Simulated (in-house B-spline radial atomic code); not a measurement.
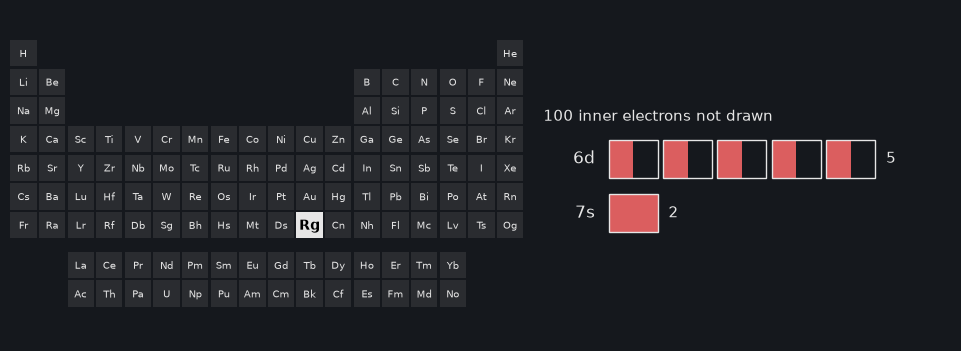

**Figure 1.** Left, the place of roentgenium in the periodic table; right, the outer shells as the input fills them: a box for each of the 2l + 1 orbitals, shaded by the share of the shell that is filled, with the electron count at the right.

RPA and GW calculation for Rg⁴⁺

- system: Rg⁴⁺, configuration [Rn] 5f14 6d5 7s2.
- method: RPA, second-order and SOSEX correlation energies and G0W0 (contour deformation) on a scalar-relativistic (spin-free one-electron X2C) mean field, all electrons, B-spline basis (in-house B-spline radial atomic code)

Outcome:

- outcome: refused by the program
- hardware: 1 thread of Arm Neoverse V1, 24 GiB of memory available, shared host

What went wrong:

The program refused the input; the driver noted: an empty level lies below or at an occupied one.

Input:
```
Z = 111
electrons = 107.0
configuration = [Rn] 5f14 6d5 7s2
hamiltonian = x2c
method = r2scan
lmax = 9
frozen_shells = 7
rms_radius = 6.0522139476378785
spin_polarised = True
box_radius = 11.96
intervals = 66
```

The run was one of a batch that the task file lists, launched with:
```bash
python <driver script> task.json out
```

The program writes its results to a structured record and prints no log; tables and figures of this report are taken from that record.

The calculation behind this lasted 0.5 s of wall time on one thread of Arm Neoverse V1. The machine was shared, so the time is rough.
